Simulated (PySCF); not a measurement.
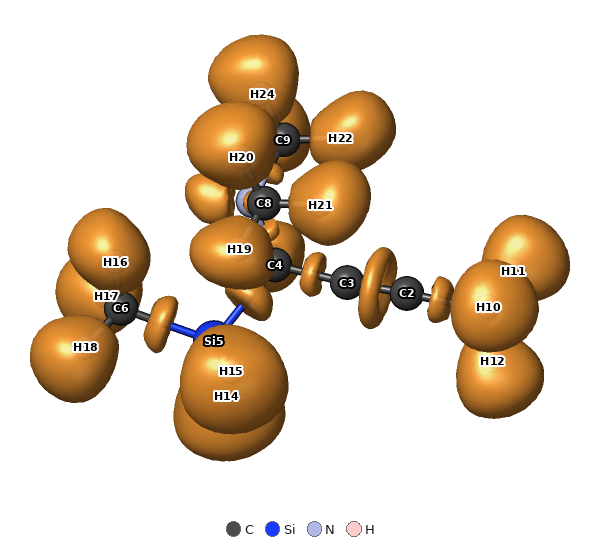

Figure 1: C7H15NSi. Isosurface of the ELF at 0.85 (orange), seen across its widest extent. Core shells and regions of very low density are left out.

Geometry: GFN2-xTB.

Level of theory: PySCF, PBE0/pcSseg-1, SCF density, gas phase, non-relativistic.

```yaml
atoms:
  - { symbol: C, position_ang: [2.6474, -2.6673, -0.8764] }
  - { symbol: C, position_ang: [1.8463, -1.5469, -0.4259] }
  - { symbol: C, position_ang: [1.2220, -0.5921, -0.0530] }
  - { symbol: C, position_ang: [0.3603, 0.4888, 0.3882] }
  - { symbol: Si, position_ang: [0.2586, 1.8948, -0.9232] }
  - { symbol: C, position_ang: [-1.1050, 3.0986, -0.3915] }
  - { symbol: N, position_ang: [-0.9781, 0.0453, 0.7867] }
  - { symbol: C, position_ang: [-1.6624, -0.6925, -0.2523] }
  - { symbol: C, position_ang: [-0.9564, -0.7058, 2.0249] }
  - { symbol: H, position_ang: [2.0937, -3.2498, -1.6134] }
  - { symbol: H, position_ang: [2.9026, -3.3140, -0.0361] }
  - { symbol: H, position_ang: [3.5682, -2.3064, -1.3350] }
  - { symbol: H, position_ang: [0.8142, 0.9298, 1.2860] }
  - { symbol: H, position_ang: [1.5715, 2.5551, -0.9599] }
  - { symbol: H, position_ang: [-0.0011, 1.3559, -2.2656] }
  - { symbol: H, position_ang: [-2.0310, 2.5749, -0.1748] }
  - { symbol: H, position_ang: [-0.8216, 3.6446, 0.5035] }
  - { symbol: H, position_ang: [-1.3037, 3.8280, -1.1704] }
  - { symbol: H, position_ang: [-1.6985, -0.0951, -1.1611] }
  - { symbol: H, position_ang: [-2.6839, -0.8904, 0.0746] }
  - { symbol: H, position_ang: [-1.1758, -1.6518, -0.4857] }
  - { symbol: H, position_ang: [-0.3929, -1.6481, 1.9425] }
  - { symbol: H, position_ang: [-0.5048, -0.0982, 2.8090] }
  - { symbol: H, position_ang: [-1.9813, -0.9376, 2.3164] }
```

### What do the ELF domains correspond to?

The ELF exceeds this value in three regions between bonded C–C atoms (shared pairs), three regions between bonded C–N atoms (shared pairs), two regions between bonded C–Si atoms (shared pairs), 15 regions around hydrogen nuclei and one lobe on N, pointing away from the bonds (lone pairs).

Values along some short contacts:
C–C (1.20 Å): the ELF peaks at about 0.85 between the atoms (a short, multiple covalent bond). C–N (1.45 Å): the ELF peaks at about 0.95 between the atoms, as expected for a shared electron pair.

Timing: the PBE0/pcSseg-1 NMR shielding run behind this (24 atoms in its input) took 2 min on one thread of Arm Neoverse N1, with a peak memory of 1 GiB. The host was shared, so the time is rough.
